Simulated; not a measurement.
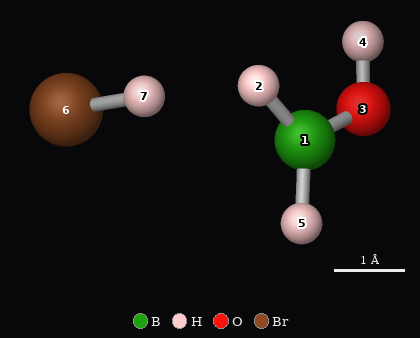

The structure as given in the input (ball-and-stick view, seen at a tilt; atoms are numbered from 1 in the order of the input). Bond lengths as drawn: Br–H 1.45 Å, B–H 1.21 to 1.23 Å, B–O 1.35 Å and H–O 0.98 Å.

**Run report: BH4BrO, nudged elastic band**

System: BH4BrO.
Method: RKS PBE-D4/def2-SVP.

It belongs to a series of runs on one base structure; here: band between the two ends. Figures and captions count atoms from 1; the log counts them from 0 in places.

The program's output
```
Engine: dft, aarch64-unknown-linux-gnu
Functional definition: PBE
  parameter kappa = 0.804
  parameter beta = 0.06672455060314922
  exchange = pbe_x(kappa = kappa, mu = beta*pi^2/3)
  correlation = pbe_c(beta = beta)
874 factors; their error is unknown
mean field evaluation 1: about -72806.9234 eV, gradient 4.6e1 eV
mean field evaluation 2: about -72790.6413 eV, gradient 1.0e2 eV
mean field evaluation 4: about -72810.9561 eV, gradient 3.9e0 eV
mean field evaluation 8: about -72810.9332 eV, gradient 9.3e-2 eV
mean field -72810.93317079 eV, -2675.7524410033 hartree, gradient 4.6e-5 eV, S^2 0.000000; 0 other end points of the search recorded, 0 dependent functions left out
the calculation of the forces begins
reference -72810.93320235 eV, -2675.7524421631 hartree; 26, 26 occupied and 54, 54 virtual orbitals, 874 factors
874 factors; their error is unknown
mean field evaluation 16: about -72806.8447 eV, gradient 5.0e1 eV
mean field -72811.59610592 eV, -2675.7768034201 hartree, gradient 5.1e-5 eV, S^2 0.000000; 0 other end points of the search recorded, 0 dependent functions left out
[... from here on the field's lines of each further geometry are left out, up to the last ...]
NEB iter   1: max|band force component| = 1.196e1 eV/Å  barrier→ = 1.8184 eV  barrier← = 2.4960 eV  Δτ_max = 0.2000 Å  (222 SCF iters)
NEB iter   2: max|band force component| = 2.185e0 eV/Å  barrier→ = 0.8477 eV  barrier← = 1.5253 eV  Δτ_max = 0.2000 Å  (225 SCF iters)
NEB iter   3: max|band force component| = 1.323e0 eV/Å  barrier→ = 0.8154 eV  barrier← = 1.4930 eV  Δτ_max = 0.1882 Å  (214 SCF iters)
NEB iter   4: max|band force component| = 1.402e0 eV/Å  barrier→ = 0.7589 eV  barrier← = 1.4364 eV  Δτ_max = 0.0934 Å  (209 SCF iters)
NEB iter   5: max|band force component| = 5.735e-1 eV/Å  barrier→ = 0.7167 eV  barrier← = 1.3943 eV  Δτ_max = 0.0597 Å  (192 SCF iters)
NEB iter   6: max|band force component| = 6.483e-1 eV/Å  barrier→ = 0.7125 eV  barrier← = 1.3901 eV  Δτ_max = 0.0300 Å  (194 SCF iters)
NEB iter   7: max|band force component| = 4.965e-1 eV/Å  barrier→ = 0.7041 eV  barrier← = 1.3817 eV  CI = image 3  Δτ_max = 0.0299 Å  (195 SCF iters)
NEB iter   8: max|band force component| = 3.055e-1 eV/Å  barrier→ = 0.7219 eV  barrier← = 1.3995 eV  CI = image 3  Δτ_max = 0.0593 Å  (194 SCF iters)
NEB iter   9: max|band force component| = 3.033e-1 eV/Å  barrier→ = 0.7485 eV  barrier← = 1.4260 eV  CI = image 3  Δτ_max = 0.1161 Å  (194 SCF iters)
NEB iter  10: max|band force component| = 1.855e-1 eV/Å  barrier→ = 0.7531 eV  barrier← = 1.4307 eV  CI = image 3  Δτ_max = 0.0342 Å  (189 SCF iters)
NEB iter  11: max|band force component| = 1.181e-1 eV/Å  barrier→ = 0.7513 eV  barrier← = 1.4289 eV  CI = image 3  Δτ_max = 0.0237 Å  (182 SCF iters)
NEB iter  12: max|band force component| = 1.246e-1 eV/Å  barrier→ = 0.7476 eV  barrier← = 1.4252 eV  CI = image 3  Δτ_max = 0.0397 Å  (181 SCF iters)
NEB iter  13: max|band force component| = 1.613e-1 eV/Å  barrier→ = 0.7376 eV  barrier← = 1.4152 eV  CI = image 3  Δτ_max = 0.0200 Å  (181 SCF iters)
NEB iter  14: max|band force component| = 1.982e-1 eV/Å  barrier→ = 0.7288 eV  barrier← = 1.4063 eV  CI = image 3  Δτ_max = 0.0399 Å  (178 SCF iters)
NEB iter  15: max|band force component| = 2.523e-1 eV/Å  barrier→ = 0.7075 eV  barrier← = 1.3851 eV  CI = image 3  Δτ_max = 0.0399 Å  (185 SCF iters)
NEB iter  16: max|band force component| = 3.111e-1 eV/Å  barrier→ = 0.6863 eV  barrier← = 1.3639 eV  CI = image 3  Δτ_max = 0.0399 Å  (187 SCF iters)
NEB iter  17: max|band force component| = 3.808e-1 eV/Å  barrier→ = 0.6549 eV  barrier← = 1.3325 eV  CI = image 3  Δτ_max = 0.0399 Å  (179 SCF iters)
NEB iter  18: max|band force component| = 4.741e-1 eV/Å  barrier→ = 0.6214 eV  barrier← = 1.2990 eV  CI = image 3  Δτ_max = 0.0401 Å  (186 SCF iters)
NEB iter  19: max|band force component| = 6.412e-1 eV/Å  barrier→ = 0.5748 eV  barrier← = 1.2524 eV  CI = image 3  Δτ_max = 0.0400 Å  (185 SCF iters)
NEB iter  20: max|band force component| = 9.607e-1 eV/Å  barrier→ = 0.5539 eV  barrier← = 1.2315 eV  CI = image 4  Δτ_max = 0.0800 Å  (184 SCF iters)
NEB iter  21: max|band force component| = 1.004e0 eV/Å  barrier→ = 0.5862 eV  barrier← = 1.2638 eV  CI = image 2  Δτ_max = 0.1568 Å  (186 SCF iters)
NEB iter  22: max|band force component| = 6.451e-1 eV/Å  barrier→ = 0.6870 eV  barrier← = 1.3646 eV  CI = image 2  Δτ_max = 0.1632 Å  (214 SCF iters)
NEB iter  23: max|band force component| = 1.595e0 eV/Å  barrier→ = 0.6689 eV  barrier← = 1.3465 eV  CI = image 2  Δτ_max = 0.0797 Å  (205 SCF iters)
NEB iter  24: max|band force component| = 9.552e-1 eV/Å  barrier→ = 0.6591 eV  barrier← = 1.3367 eV  CI = image 2  Δτ_max = 0.0798 Å  (187 SCF iters)
NEB iter  25: max|band force component| = 4.955e-1 eV/Å  barrier→ = 0.6533 eV  barrier← = 1.3309 eV  CI = image 2  Δτ_max = 0.0625 Å  (190 SCF iters)
NEB iter  26: max|band force component| = 1.990e-1 eV/Å  barrier→ = 0.6519 eV  barrier← = 1.3295 eV  CI = image 2  Δτ_max = 0.0345 Å  (191 SCF iters)
NEB iter  27: max|band force component| = 8.926e-2 eV/Å  barrier→ = 0.6512 eV  barrier← = 1.3288 eV  CI = image 2  Δτ_max = 0.0248 Å  (178 SCF iters)
NEB iter  28: max|band force component| = 5.421e-2 eV/Å  barrier→ = 0.6505 eV  barrier← = 1.3281 eV  CI = image 2  Δτ_max = 0.0253 Å  (183 SCF iters)
NEB iter  29: max|band force component| = 3.974e-2 eV/Å  barrier→ = 0.6497 eV  barrier← = 1.3273 eV  CI = image 2  Δτ_max = 0.0216 Å  (174 SCF iters)
NEB iter  30: max|band force component| = 6.546e-2 eV/Å  barrier→ = 0.6493 eV  barrier← = 1.3269 eV  CI = image 2  Δτ_max = 0.0108 Å  (162 SCF iters)
the calculation of the forces begins
reference -72811.57528346 eV, -2675.7760382087 hartree; 26, 26 occupied and 54, 54 virtual orbitals, 874 factors
874 factors; their error is unknown
mean field -72810.27887147 eV, -2675.7283959468 hartree, gradient 2.0e-5 eV, S^2 0.000000; 1 other end points of the search recorded, 0 dependent functions left out
the calculation of the forces begins
reference -72810.27890314 eV, -2675.7283971107 hartree; 26, 26 occupied and 54, 54 virtual orbitals, 874 factors
NEB iter  31: max|band force component| = 2.708e-2 eV/Å  barrier→ = 0.6492 eV  barrier← = 1.3268 eV  CI = image 2  Δτ_max = 0.0000 Å  (339 SCF iters)
```

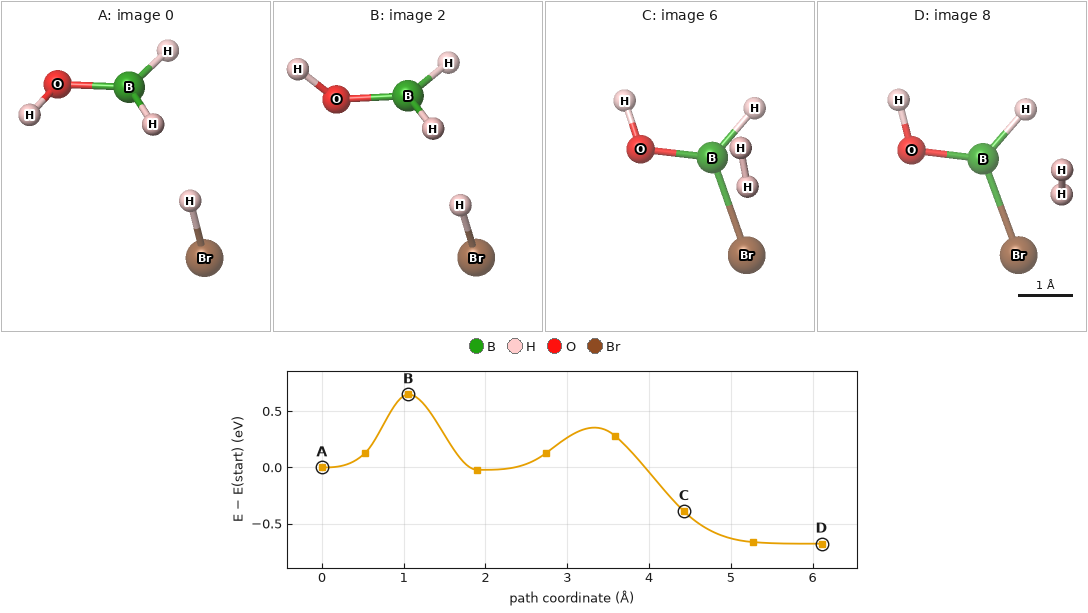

Images of the last band (counted from 0; ball-and-stick, seen at a tilt) above the energy along the path; the line is a cubic interpolation that uses the forces. The highest image is number 2, 0.649 eV above the start and 1.327 eV above the end (the climbing image); the end lies 0.678 eV below the start. The path is 6.11 Å long. The band converged in 31 iterations.

```
Total energy: -72810.36119237 eV, -2675.7314211842 hartree
Atom 0 at     0.022666    -0.256459    -0.004709 Å, force     0.010623     0.002657    -0.001413 eV/Å
Atom 1 at     0.028217    -0.275262     1.234436 Å, force    -0.000322     0.008391    -0.001501 eV/Å
Atom 2 at     1.196768    -0.361170    -0.668201 Å, force    -0.021407    -0.017454     0.014376 eV/Å
Atom 3 at     1.664585    -1.139338    -0.991018 Å, force     0.011335     0.009289    -0.009877 eV/Å
Atom 4 at    -1.036379    -0.106738    -0.596452 Å, force    -0.001045    -0.001109    -0.003332 eV/Å
Atom 5 at    -0.033038     2.855706     1.321723 Å, force     0.002147    -0.011399     0.002357 eV/Å
Atom 6 at     0.014581     1.416063     1.523520 Å, force    -0.001332     0.009624    -0.000610 eV/Å
Dipole moment:     0.232080    -0.591089    -0.164122 e Å
this run last wrote the band of iteration 31 to [file]
```

The last band as extended XYZ (Å, eV, eV/Å)
```
7
Properties=species:S:1:pos:R:3:forces:R:3 image=0 energy=-72811.01036
B    -0.0813   -0.3453   -0.1255   -0.0064  -0.0031   0.0075
H     0.0945   -0.3326    1.0928   -0.0054  -0.0029  -0.0147
O     0.9465   -0.5871   -0.9685    0.0150  -0.0005   0.0160
H     1.7992   -0.7187   -0.5137   -0.0199   0.0049  -0.0141
H    -1.1778   -0.1694   -0.6173    0.0168  -0.0015   0.0065
Br    0.2045    2.8631    1.4595    0.0028   0.0029   0.0002
H     0.0718    1.4229    1.4920   -0.0030   0.0002  -0.0012
7
Properties=species:S:1:pos:R:3:forces:R:3 image=1 energy=-72810.88173
B     0.0055   -0.2703   -0.0510   -0.0289  -0.0605  -0.0844
H     0.1120   -0.3727    1.1741    0.1696  -0.1578  -0.0994
O     1.0017   -0.4994   -0.9326   -0.3631  -0.2568  -0.4808
H     1.7906   -1.0137   -0.7081    0.2479   0.2329   0.5499
H    -1.0591    0.0211   -0.5568   -0.0364   0.2188   0.0881
Br   -0.0114    2.8511    1.3545    0.0146   0.0039   0.0164
H     0.0180    1.4165    1.5392   -0.0037   0.0194   0.0103
7
Properties=species:S:1:pos:R:3:forces:R:3 image=2 energy=-72810.36116
B     0.0227   -0.2565   -0.0047    0.0106   0.0027  -0.0014
H     0.0282   -0.2753    1.2344   -0.0003   0.0084  -0.0015
O     1.1968   -0.3612   -0.6682   -0.0214  -0.0175   0.0144
H     1.6646   -1.1393   -0.9910    0.0113   0.0093  -0.0099
H    -1.0364   -0.1067   -0.5965   -0.0010  -0.0011  -0.0033
Br   -0.0330    2.8557    1.3217    0.0021  -0.0114   0.0024
H     0.0146    1.4161    1.5235   -0.0013   0.0096  -0.0006
7
Properties=species:S:1:pos:R:3:forces:R:3 image=3 energy=-72811.03148
B     0.0567   -0.3881    0.1159    0.0065   0.0024   0.0025
H    -0.0666   -0.2893    1.3303   -0.0018  -0.0010   0.0006
O     1.3130   -0.6287   -0.3206   -0.0065  -0.0042  -0.0032
H     1.3690   -0.7064   -1.2909    0.0005   0.0047   0.0024
H    -0.8966   -0.3002   -0.6382    0.0010  -0.0015  -0.0006
Br    0.0494    2.9310    1.1616    0.0002  -0.0020  -0.0012
H     0.0325    1.5145    1.4613    0.0001   0.0015  -0.0006
7
Properties=species:S:1:pos:R:3:forces:R:3 image=4 energy=-72810.88191
B     0.0558   -0.2098    0.2252   -0.0501  -0.3785   0.0747
H    -0.0528   -0.2582    1.4617    0.0330  -0.0469  -0.0372
O     1.3001   -0.4749   -0.2370    0.0105  -0.0973  -0.0077
H     1.3466   -0.5040   -1.2088   -0.0063   0.0320  -0.0466
H    -0.9538   -0.1380   -0.4432    0.0223  -0.0232  -0.0934
Br    0.0869    2.5233    0.6586   -0.0198   0.1022   0.2286
H     0.0745    1.1944    1.3628    0.0104   0.4118  -0.1184
7
Properties=species:S:1:pos:R:3:forces:R:3 image=5 energy=-72810.72923
B     0.0994    0.2603    0.1131    0.0415   0.3959  -0.1513
H    -0.0724   -0.1529    1.5336   -0.0255   0.0288   0.0929
O     1.2962   -0.3508   -0.1990    0.0018   0.1600  -0.0341
H     1.3278   -0.5875   -1.1427   -0.0058  -0.0840   0.0769
H    -0.9835   -0.1125   -0.2989   -0.0085   0.0431   0.0749
Br    0.1161    2.3819    0.3063    0.0178  -0.1067  -0.2458
H     0.0738    0.6943    1.5069   -0.0213  -0.4371   0.1865
7
Properties=species:S:1:pos:R:3:forces:R:3 image=6 energy=-72811.39921
B     0.1362    0.4938   -0.2127    0.0377   0.2116  -0.2900
H    -0.0923   -0.2457    1.8279   -0.0078  -0.1035   0.2600
O     1.3394   -0.0804   -0.4466    0.0380   0.2593  -0.2402
H     1.2667   -0.9100   -0.9466   -0.0491  -0.2599   0.1605
H    -0.9333   -0.0597   -0.3814    0.0465   0.0431  -0.0764
Br    0.1364    2.4140    0.1523   -0.0034   0.0248  -0.1081
H     0.0044    0.5209    1.8263   -0.0619  -0.1754   0.2942
7
Properties=species:S:1:pos:R:3:forces:R:3 image=7 energy=-72811.67336
B     0.1764    0.5924   -0.4930    0.0030   0.0092  -0.0241
H    -0.1105   -0.3628    2.3356    0.0003  -0.0120   0.0443
O     1.3627   -0.0267   -0.6760    0.0015   0.0066  -0.0216
H     1.2506   -0.9728   -0.8838   -0.0002  -0.0030   0.0035
H    -0.8977    0.0333   -0.5845    0.0031   0.0068  -0.0169
Br    0.2052    2.4754   -0.0812    0.0029   0.0051  -0.0186
H    -0.1294    0.3940    2.2021   -0.0106  -0.0127   0.0333
7
Properties=species:S:1:pos:R:3:forces:R:3 image=8 energy=-72811.68796
B     0.2473    0.5570   -0.6164    0.0106  -0.0034   0.0000
H    -0.3153   -0.2494    2.8704   -0.0010  -0.0091   0.0060
O     1.4224   -0.0065   -0.9726   -0.0209  -0.0022   0.0016
H     1.3104   -0.9350   -1.2496    0.0043   0.0059   0.0005
H    -0.8173   -0.0276   -0.6459    0.0071   0.0030  -0.0005
Br    0.2766    2.3920   -0.0324   -0.0006  -0.0033  -0.0019
H    -0.2668    0.4024    2.4658    0.0006   0.0090  -0.0057
```

This output came from the following input.

The input
```yaml
crystal:
  periodic: [false, false, false]
  atoms:
    - { symbol: B, position_ang: [-0.081346, -0.345325, -0.125498] }
    - { symbol: H, position_ang: [0.094474, -0.332612, 1.092828] }
    - { symbol: O, position_ang: [0.94647, -0.587131, -0.968513] }
    - { symbol: H, position_ang: [1.799243, -0.718731, -0.513735] }
    - { symbol: H, position_ang: [-1.17775, -0.169414, -0.617292] }
    - { symbol: Br, position_ang: [0.204476, 2.863085, 1.459477] }
    - { symbol: H, position_ang: [0.071834, 1.422929, 1.492032] }
basis:
  gaussian: { orbitals: def2-SVP }
hamiltonian:
  xc: pbe
  dispersion: d4
neb:
  order_check: false
  images: 7
  f_tol: 0.03
  max_iterations: 60
  final_atoms:
    - { symbol: B, position_ang: [0.24730154, 0.55696518, -0.61640935] }
    - { symbol: H, position_ang: [-0.31528741, -0.24943475, 2.87044832] }
    - { symbol: O, position_ang: [1.42244977, -0.00648306, -0.97264121] }
    - { symbol: H, position_ang: [1.31038872, -0.93501202, -1.24960206] }
    - { symbol: H, position_ang: [-0.81724988, -0.02763078, -0.6459239] }
    - { symbol: Br, position_ang: [0.27659811, 2.39196381, -0.03241277] }
    - { symbol: H, position_ang: [-0.26679985, 0.40243261, 2.46583997] }
  initial_path:
    images:
      - { positions_ang: [[-0.081346, -0.345325, -0.125498], [0.094474, -0.332612, 1.092828], [0.94647, -0.587131, -0.968513], [1.799243, -0.718731, -0.513735], [-1.17775, -0.169414, -0.617292], [0.204476, 2.863085, 1.459477], [0.071834, 1.422929, 1.492032]] }
      - { positions_ang: [[-0.06145893, -0.25926777, -0.09333647], [0.07087592, -0.24616551, 1.20539121], [1.01445912, -0.44374575, -0.90219878], [1.72778156, -0.78113243, -0.59772014], [-1.14156522, -0.1274552, -0.61062271], [0.1820583, 2.70311568, 1.27468929], [0.06525024, 1.28745198, 1.5430966]] }
      - { positions_ang: [[-0.04157187, -0.17321055, -0.06117494], [0.04727784, -0.15971902, 1.31795443], [1.08244825, -0.3003605, -0.83588456], [1.65632012, -0.84353385, -0.68170528], [-1.10538044, -0.08549641, -0.60395342], [0.1596406, 2.54314636, 1.08990157], [0.05866649, 1.15197496, 1.59416121]] }
      - { positions_ang: [[-0.0216848, -0.08715332, -0.02901341], [0.02367976, -0.07327253, 1.43051764], [1.15043737, -0.15697525, -0.76957034], [1.58485868, -0.90593528, -0.76569042], [-1.06919566, -0.04353761, -0.59728414], [0.1372229, 2.38317704, 0.90511386], [0.05208273, 1.01649794, 1.64522581]] }
      - { positions_ang: [[-0.00179773, -0.00109609, 0.00314812], [8.168e-05, 0.01317396, 1.54308086], [1.21842649, -0.01359, -0.70325612], [1.51339724, -0.9683367, -0.84967556], [-1.03301088, -0.00157882, -0.59061485], [0.11480521, 2.22320772, 0.72032614], [0.04549898, 0.88102092, 1.69629042]] }
      - { positions_ang: [[0.06047709, 0.13841923, -0.15174125], [-0.07876059, -0.05247822, 1.87492272], [1.26943231, -0.01181326, -0.7706024], [1.46264511, -0.96000553, -0.94965718], [-0.97907063, -0.00809181, -0.60444211], [0.15525343, 2.26539674, 0.53214141], [-0.03257573, 0.76137385, 1.88867781]] }
      - { positions_ang: [[0.1227519, 0.27793454, -0.30663062], [-0.15760286, -0.1181304, 2.20676459], [1.32043813, -0.01003653, -0.83794867], [1.41189298, -0.95167436, -1.04963881], [-0.92513038, -0.0146048, -0.61826938], [0.19570166, 2.30758577, 0.34395668], [-0.11065044, 0.64172677, 2.08106519]] }
      - { positions_ang: [[0.18502672, 0.41744986, -0.46151998], [-0.23644513, -0.18378257, 2.53860646], [1.37144395, -0.0082598, -0.90529494], [1.36114085, -0.94334319, -1.14962043], [-0.87119013, -0.02111779, -0.63209664], [0.23614988, 2.34977479, 0.15577196], [-0.18872514, 0.52207969, 2.27345258]] }
      - { positions_ang: [[0.24730154, 0.55696518, -0.61640935], [-0.31528741, -0.24943475, 2.87044832], [1.42244977, -0.00648306, -0.97264121], [1.31038872, -0.93501202, -1.24960206], [-0.81724988, -0.02763078, -0.6459239], [0.27659811, 2.39196381, -0.03241277], [-0.26679985, 0.40243261, 2.46583997]] }
```

Run as:
```bash
dft run input.yaml --threads 1 --pin off --max-ram 2048MiB --backend cpu --events-out ev --progress --plain --runs-dir out
```

Results in brief

```json
{"quantity": "outcome", "value": "converged"}
{"quantity": "highest image above the start", "value": "0.649 eV"}
{"quantity": "highest image above the end", "value": "1.327 eV"}
{"quantity": "hardware", "value": "1 thread of Arm Neoverse V2, 24 GiB of memory available, shared host"}
{"quantity": "wall time", "value": "6 min"}
{"quantity": "peak memory", "value": "0.14 GiB"}
```

Remarks

Whether the highest image is a saddle point, and of what order, was not checked.
